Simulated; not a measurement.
## KCl(001) slab, 2 layers: relaxing the cell for a phonon run

Wanted: the relaxed cell of KCl(001) slab, 2 layers.

Program: an electronic-structure code. Level of theory: DFT PBE, scalar-relativistic, plane waves, PAW; PAW set soft_1. Results are calculated unless marked as measured.

### Step 1. The structure

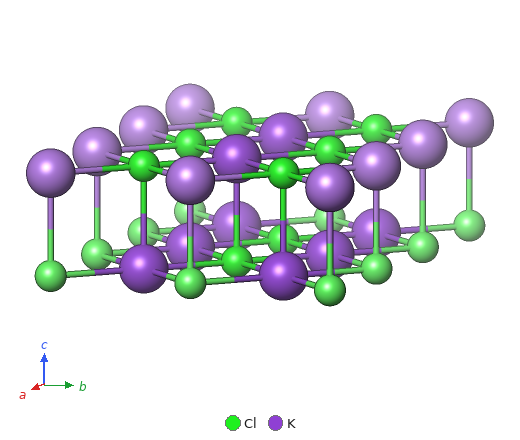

The cell as given, slightly off an axis (chlorine green, potassium purple). 2×1×1 cells are drawn. Some periodic images of atoms are drawn too.

The cell holds 4 atoms: 2 Cl and 2 K. Its edges and angles: a = 4.448 Å, b = 4.448 Å, c = 16.145 Å, α = 90.0°, β = 90.0°, γ = 90.0°. Vacuum lies along c.

### Step 2. Probe on a coarse mesh

First a cheap look: the gap decides the mesh and the occupations, the pressure tells how far the cell has to move.

The program solves this slab on a cell height of its own, 30.1 Å, in place of the one typed.

input.yaml

```yaml
crystal:
  lattice:
    - [3.145, 3.145, 0.0]
    - [-3.145, 3.145, 0.0]
    - [0.0, 0.0, 16.145]
  atoms:
    - { symbol: Cl, position: [0.5, 0.5, 0.402601] }
    - { symbol: Cl, position: [0.0, 0.0, 0.597399] }
    - { symbol: K, position: [0.0, 0.0, 0.402601] }
    - { symbol: K, position: [0.5, 0.5, 0.597399] }
  periodic: [true, true, false]
kpoints:
  mp_grid: { grid: [4, 4, 1] }
hamiltonian:
  xc: pbe
  pseudopotentials: { kind: paw, paw: { folder: soft_1 } }
scf:
  occupations: { method: gaussian, width: 0.1 }
output:
  forces: true
  stress: true
  eigenvalues: true
```

Started as:

```console
$ dft run input.yaml --threads 4 --pin off --max-ram 16384MiB --backend cpu --events-out ev --progress --plain --runs-dir out
```

Numbers of over 12 decimals in the logs are rounded to 6 here.

Output:

```text
[...]
k-point 1: bands = [... 12 lower, -6.3836, -6.3003, -6.2258, -6.2213, -0.5699 (-0.5701°), -0.2428 (-0.2436°), 0.7633, 0.9605]
  k-point 2: bands = [... 12 lower, -6.3596, -6.3596, -6.3192, -6.3192, 0.7512, 0.7512, 1.0410, 1.0410]
  k-point 5: bands = [... 12 lower, -6.3929, -6.3929, -6.2745, -6.2745, 0.8851, 0.8851, 1.8713, 1.8713]
  ° read free of the cell's end (the report's vacuum.weakly_bound_levels)
[key lines of the parts left out:]
SCF converged after 8 iterations
Free energy (F): -5242.166105 eV
Fermi energy:    -3.657354 eV
P = ½ c Tr σ = -0.1635 N/m
```

Elapsed: 2 s, on 4 threads of Arm Neoverse V2, shared host; peak memory 0.72 GiB.

A gap read on the k-mesh alone can miss the band edges.

This step gave:

* gap on the k-mesh: 4.883 eV
* direct gap on mesh: 4.883 eV
* area per atom: 4.946 Å²

The coarse mesh shows a gap of 4.88 eV.

### Step 3. Relaxation

The cell and atoms are relaxed, since residual forces and stress would shift the frequencies.

The program solves this slab on a cell height of its own, 30.1 Å, in place of the one typed.

input.yaml, as its differences from that of step 2:

```diff
@@ -17,3 +17,3 @@
 scf:
-  occupations: { method: gaussian, width: 0.1 }
+  occupations: { method: gaussian, width: 0.02 }
 output:
@@ -22 +22,10 @@
   eigenvalues: true
+  write_density: true
+  write_potential: true
+  elf: true
+  volumetric_format: npy
+relax:
+  adjacent_minimum: "off"
+  f_tol: 0.005
+  max_steps: 80
+  cell: { stress_2d_tol: 0.02 }
```

Output:

```text
[...]
Crystal: 4 atoms, lattice volume = 595.242 Å³
Basis set: ecut = 420 eV, 11733 PW (Γ), exchange–correlation on 60×60×432 points (8 copies of the dense FFT grid, shifted against one another)
Bands: 20, of which v1, the nominal top of the filled ones, is band 16 counted from 1 (15 counted from 0)
Symmetry: 16 space group operations
[...]
k-points: 6 of 16
[...]
SCF iter   1: F=—  HF=-5243.251454 eV  |F-HF|=—  |Δ(HF+E_count)|=         —  Δρ=1.31e-2  dr2=3.02e0  ethr=3.10e-3  ⟨swp⟩=14.8  Hψ=1071  notcnv=0
[...]
SCF iter   7: F=-5242.166105 eV  HF=-5242.166105 eV  |F-HF|=1.95e-9  |Δ(HF+E_count)|=   1.06e-6  Δρ=1.30e-6  dr2=1.36e-8  ethr=3.13e-10  ⟨swp⟩=20.0  Hψ=1407  notcnv=0
SCF 1 converged in 7 iterations: F = -5242.166105 eV  dr2 = 1.36e-8
[...]
relax step   1: F+E_penalty+E_count = -5242.16610496 eV  Δ(F+E_penalty+E_count) = +0.000e0 eV  max|allowed force component| = 6.028e-2 eV/Å  Δτ_max = 0.0000 Å  P = -0.163 N/m  Ω = 595.242 Å³  fix = [c, alpha, beta]  reactions: c +0.000 N/m  (7 SCF iters, dr2 threshold 1.00e-7 eV, accepted)
Crystal: 4 atoms, lattice volume = 593.381 Å³
Basis set: ecut = 420 eV, 11693 PW (Γ), exchange–correlation on 60×60×432 points (8 copies of the dense FFT grid, shifted against one another)
[...]
iter 1 solved again at ethr=2.82e-5 eV; its pass at ethr=3.10e-3 eV (dr2=9.03e-3 eV) is discarded
[...]
SCF iter   7: F=-5242.169486 eV  HF=-5242.169486 eV  |F-HF|=1.36e-10  |Δ(HF+E_count)|=   1.83e-9  Δρ=1.50e-7  dr2=2.39e-10  ethr=1.27e-11  ⟨swp⟩=6.3  Hψ=772  notcnv=0
SCF 2 converged in 7 iterations: F = -5242.169486 eV  dr2 = 2.39e-10
relax step   2: F+E_penalty+E_count = -5242.16948620 eV  Δ(F+E_penalty+E_count) = -3.381e-3 eV  max|allowed force component| = 2.073e-2 eV/Å  Δτ_max = 0.0420 Å  P = -0.112 N/m  Ω = 593.381 Å³  energy of the carried Pulay correction = +4.978e-6 eV  fix = [c, alpha, beta]  reactions: c +0.000 N/m  (7 SCF iters, dr2 threshold 2.27e-7 eV, accepted)
Crystal: 4 atoms, lattice volume = 591.982 Å³
[...]
SCF iter   5: F=-5242.170046 eV  HF=-5242.170046 eV  |F-HF|=1.41e-9  |Δ(HF+E_count)|=   8.46e-9  Δρ=5.56e-7  dr2=2.39e-9  ethr=8.40e-11  ⟨swp⟩=14.7  Hψ=1049  notcnv=0
SCF 3 converged in 5 iterations: F = -5242.170046 eV  dr2 = 2.39e-9
relax step   3: F+E_penalty+E_count = -5242.17004633 eV  Δ(F+E_penalty+E_count) = -5.601e-4 eV  max|allowed force component| = 5.388e-3 eV/Å  Δτ_max = 0.0104 Å  P = -0.078 N/m  Ω = 591.982 Å³  energy of the carried Pulay correction = +8.732e-6 eV  fix = [c, alpha, beta]  reactions: c +0.000 N/m  (5 SCF iters, dr2 threshold 2.69e-8 eV, accepted)
[...]
relax step   4: F+E_penalty+E_count = -5242.17030461 eV  Δ(F+E_penalty+E_count) = -2.583e-4 eV  max|allowed force component| = 2.065e-4 eV/Å  Δτ_max = 0.0047 Å  P = -0.014 N/m  Ω = 589.651 Å³  energy of the carried Pulay correction = +1.500e-5 eV  fix = [c, alpha, beta]  reactions: c +0.000 N/m  (5 SCF iters, dr2 threshold 8.84e-9 eV, accepted)
[...]
SCF iter   1: F=—  HF=-5242.170278 eV  |F-HF|=—  |Δ(HF+E_count)|=         —  Δρ=2.50e-6  dr2=2.21e-8  ethr=4.04e-7  ⟨swp⟩=5.2  Hψ=1354  notcnv=0
eigensolver tolerance schedule: the retry pair's looser diagonalisation over-reported the residual by 5859.72 of it (diagonalisation noise at 3.25 of the residual, at the tolerance the schedule requests for it); recorded, not acted on — ethr = c·dr2/N_el stays at c = 1.0e-1
[...]
SCF iter   2: F=—  HF=-5242.170291 eV  |F-HF|=—  |Δ(HF+E_count)|=   1.25e-5  Δρ=1.70e-6  dr2=1.43e-8  ethr=6.90e-11  ⟨swp⟩=4.7  Hψ=363  notcnv=0
[...]
SCF iter   7: F=-5242.170291 eV  HF=-5242.170291 eV  |F-HF|=2.91e-11  |Δ(HF+E_count)|=  1.27e-11  Δρ=1.31e-8  dr2=1.18e-12  ethr=1.00e-12  ⟨swp⟩=8.8  Hψ=677  notcnv=0
SCF 5 converged in 7 iterations: F = -5242.170291 eV  dr2 = 1.18e-12
relax step   5: F+E_penalty+E_count = -5242.17029086 eV  Δ(F+E_penalty+E_count) = +1.375e-5 eV  max|allowed force component| = 1.742e-4 eV/Å  Δτ_max = 0.0000 Å  P = -0.015 N/m  Ω = 589.651 Å³  fix = [c, alpha, beta]  reactions: c +0.000 N/m  stress off target by 1.46e-2 N/m on what of the cell is left free  SCF on the basis re-selected at this cell (its energy is not comparable with the rows above)  (7 SCF iters)
basis re-selected at this cell: Δ(F+E_penalty+E_count) = +1.375e-5 eV, ΔP = -0.000 N/m vs the last step (what re-selecting the basis moved, of the pressure what is left beyond the Pulay correction that the steps carried, after the strain that the cell walked since its last selection, with what the two solves' SCF thresholds leave and, on support functions, any second-order correction that the steps lacked; it is no m [...]
SCF converged after 7 iterations
Free energy (F): -5242.170291 eV
[...]
Internal energy: -5242.170291 eV  (E = F + TS)
E sigma→0 (E₀):  -5242.170291 eV
Fermi energy:    -3.758651 eV
[...]
--- Forces (eV/Å), atoms counted from 1 ---
  atom   1  Cl     0.00000000     0.00000000     0.00017421
  atom   2  Cl     0.00000000     0.00000000    -0.00017421
  atom   3  K      0.00000000    -0.00000000    -0.00012022
  atom   4  K      0.00000000    -0.00000000     0.00012022
  max |Σ_I F_I| component: 1.90e-28 eV/Å
--- 2D stress c σ (N/m, compression-positive) ---
       -0.014553       0.000000       0.000000
        0.000000      -0.014553       0.000000
        0.000000       0.000000       0.000000
  P = ½ c Tr σ = -0.0146 N/m
--- Band table (eV; the first three rows and the last of 6) ---
  k-point 0: bands = [... 12 lower, -6.3359, -6.3359, -6.2374, -6.2374, -1.2800 (-1.2800°), -0.7093 (-0.7101°), 0.1737, 0.4742]
  k-point 1: bands = [... 12 lower, -6.5211, -6.4271, -6.3733, -6.3607, -0.6129 (-0.6130°), -0.2530 (-0.2537°), 0.7217, 0.9578]
  k-point 2: bands = [... 12 lower, -6.4970, -6.4970, -6.4599, -6.4599, 0.7410, 0.7410, 1.0077, 1.0077]
  k-point 5: bands = [... 12 lower, -6.5423, -6.5423, -6.4041, -6.4041, 0.7316, 0.7316, 1.8143, 1.8143]
  ° read free of the cell's end (the report's vacuum.weakly_bound_levels)
--- Relaxed structure (4 steps of the walk, 4 accepted, 1 SCFs on fresh bases) ---
  F+E_penalty+E_count = -5242.17029086 eV   max|allowed force component| = 1.742e-4 eV/Å   (the final SCF, on the basis selected at the relaxed cell)
  cell:  # Å, volume = 589.6508 Å³
    - [3.130193, 3.130193, 0.0]
    - [-3.130193, 3.130193, 0.0]
    - [0.0, 0.0, 30.090027]
  atoms:
    - { symbol: Cl, position: [0.5, 0.5, 0.214634] }
    - { symbol: Cl, position: [0, 0, 0.321923] }
    - { symbol: K, position: [0, 0, 0.216641] }
    - { symbol: K, position: [0.5, 0.5, 0.319915] }
```

Elapsed: 7.5 s, on 4 threads; peak memory 0.75 GiB.

The steps of the relaxation:

| step | energy less that of the first step (eV) | largest force component (eV/Å) | volume (Å³) |
| --- | --- | --- | --- |
| 1 | 0.0000 | 0.0603 | 595.24 |
| 2 | -0.0034 | 0.0207 | 593.38 |
| 3 | -0.0039 | 0.0054 | 591.98 |
| 4 | -0.0042 | 0.0002 | 589.65 |
| 5* | -0.0042 | 0.0002 | 589.65 |

Relaxation steps marked * repeat the geometry before them on a plane-wave basis chosen anew for their cell, so energy and pressure can jump there.

The run keeps the 16 symmetry operations that it works with, so distortions that break them were not tested.

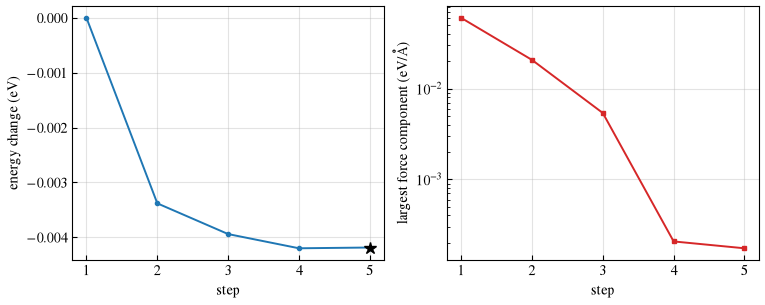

Energy and largest force along the relaxation. Stars mark steps on a basis chosen anew.

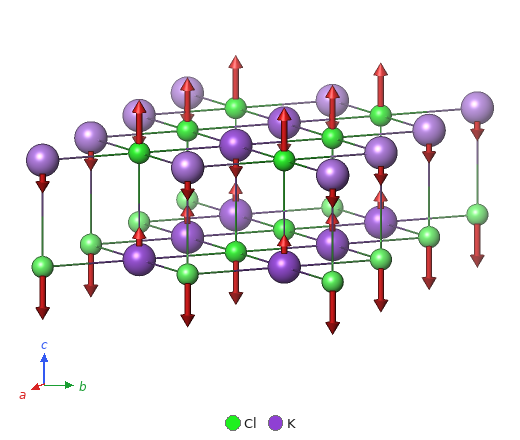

Displacements in the relaxation, exaggerated, measured against the changing cell; the longest in the cell stands for 0.04 Å. 2×1×1 cells are drawn. Some periodic images of atoms are drawn too.

```
cell as run  before  after  change
      a (Å)   4.448  4.427  -0.5 %
      b (Å)   4.448  4.427  -0.5 %
```

The atoms that moved most (Å, along periodic axes as changes of fractional coordinates times the final cell, across vacuum about the mean position):

```
atom     dx     dy      dz  length
 Cl2  0.000  0.000   0.042   0.042
 Cl1  0.000  0.000  -0.042   0.042
  K4  0.000  0.000  -0.019   0.019
  K3  0.000  0.000   0.019   0.019
```

The relaxed structure:

```xyz
4
Lattice="3.1302 3.1302 0.0000 -3.1302 3.1302 0.0000 0.0000 0.0000 30.0900" Properties=species:S:1:pos:R:3
Cl    0.0000    3.1302    6.4583
Cl    0.0000    0.0000    9.6867
K     0.0000    0.0000    6.5187
K     0.0000    3.1302    9.6263
```

This step gave:

- gap on the k-mesh: 4.957 eV
- direct gap on mesh: 4.957 eV
- area per atom: 4.899 Å²

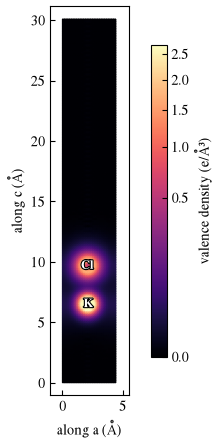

Valence density in the ac plane at fractional y = 0.000, with atoms of Cl and K within 0.2 Å of it. It is the smooth field of the valence electrons, not physical close to the nuclei. The map starts off the cell's origin, so that atoms lie inside it. The colour scale is stretched toward low values.

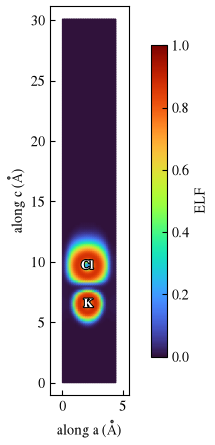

ELF in the ac plane at fractional y = 0.000, with atoms of Cl and K within 0.2 Å of it. It is the smooth field of the valence electrons, not physical close to the nuclei. The map starts off the cell's origin, so that atoms lie inside it.

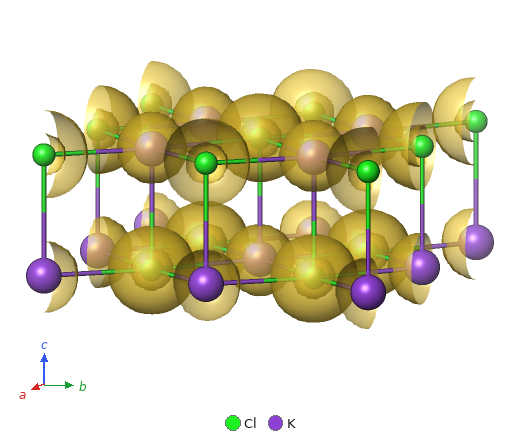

Surface of ELF = 0.8. 2×2×1 cells are drawn.

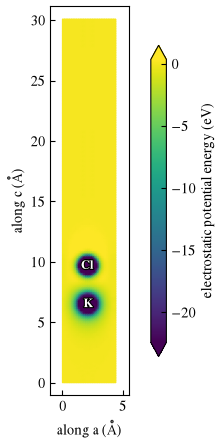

Electrostatic potential energy in the ac plane at fractional y = 0.000, with atoms of Cl and K within 0.2 Å of it. With pseudopotentials it is smooth inside the atoms' cores, unlike the true potential. The map starts off the cell's origin, so that atoms lie inside it.

The cell shrank by 0.5 % in its periodic edges. First to last step the energy falls by 0.004 eV, across changes of basis; the largest move, 0.042 Å, is that of Cl2 and 1 other atom alike.

### Step 4. Tight relaxation

Phonons need a cell at rest on their own settings, so the relaxation is repeated with tight tolerances on forces and stress, using the mesh and the filling of the phonon run that follows.

input.yaml

```yaml
crystal:
  lattice:
    - [3.1301934113, 3.1301934113, 0.0]
    - [-3.1301934113, 3.1301934113, 0.0]
    - [0.0, 0.0, 30.09002742]
  atoms:
    - { symbol: Cl, position: [0.5, 0.5, 0.2146336385] }
    - { symbol: Cl, position: [0.0, 0.0, 0.3219228683] }
    - { symbol: K, position: [0.0, 0.0, 0.2166414855] }
    - { symbol: K, position: [0.5, 0.5, 0.3199150212] }
  periodic: [true, true, false]
kpoints:
  mp_grid: { grid: [4, 4, 1] }
hamiltonian:
  xc: pbe
  pseudopotentials: { kind: paw, paw: { folder: soft_1 } }
scf:
  occupations: { method: fixed }
output:
  forces: true
  stress: true
  eigenvalues: true
relax:
  adjacent_minimum: "off"
  f_tol: 0.001
  max_steps: 60
  cell: { stress_2d_tol: 0.002 }
```

Output:

```text
[...]
Crystal: 4 atoms, lattice volume = 589.651 Å³
Basis set: ecut = 420 eV, 11637 PW (Γ), exchange–correlation on 60×60×432 points (8 copies of the dense FFT grid, shifted against one another)
Bands: 20, of which v1, the nominal top of the filled ones, is band 16 counted from 1 (15 counted from 0)
[... 1 set-up line as in the run before ...]
[...]
k-points: 6 of 16
[...]
--- Relaxed structure (5 steps of the walk, 4 accepted, 1 SCFs on fresh bases) ---
[...]
cell:  # Å, volume = 589.1549 Å³
    - [3.128877, 3.128877, 0.0]
    - [-3.128877, 3.128877, 0.0]
    - [0.0, 0.0, 30.09002742]
  atoms:
    - { symbol: Cl, position: [0.500000, 0.500000, 0.214628] }
    - { symbol: Cl, position: [0, 0, 0.321929] }
    - { symbol: K, position: [0, 0, 0.216630] }
    - { symbol: K, position: [0.500000, 0.500000, 0.319927] }
[key lines of the parts left out:]
SCF converged after 10 iterations
Free energy (F): -5242.170298 eV
Fermi energy:    -6.237295 eV
P = ½ c Tr σ = -0.0000 N/m
```

Run time: 8.4 s. Hardware: 4 threads; peak memory 0.76 GiB.

Little changed from the start: no atom moved by 0.005 Å and no cell edge by 0.1 %.

Numbers from this step:

| Property | Result |
| --- | --- |
| gap on the k-mesh | 4.959 eV |
| direct gap on mesh | 4.959 eV |
| area per atom | 4.895 Å² |

The largest force component left is 0.014 meV/Å, within the tolerances set.

### Step 5. Summary of results

```
space group after relaxation (within 0.01 Å) : P4/nmm
lattice constant a                           : 4.425 Å
lattice constant b                           : 4.425 Å
area per atom                                : 4.89 Å²
gap on the k-mesh                            : 4.96 eV
```

**Reading.** The largest force component left is 0.014 meV/Å, within the tolerances set. The relaxation keeps the symmetry of its start, so it says nothing on stability against lower symmetry. The starting cell was built on a prototype and not taken from a measurement.

[Logs are printed without paths, hosts, clocks, repeated set-up lines and the standing remarks that a program may print on its own settings, such as how far it seeks lower states.]

[Hosts, paths, dates, database ids (printed as entryN), source tags and the programs' standing remarks are cut or masked in the printed files.]
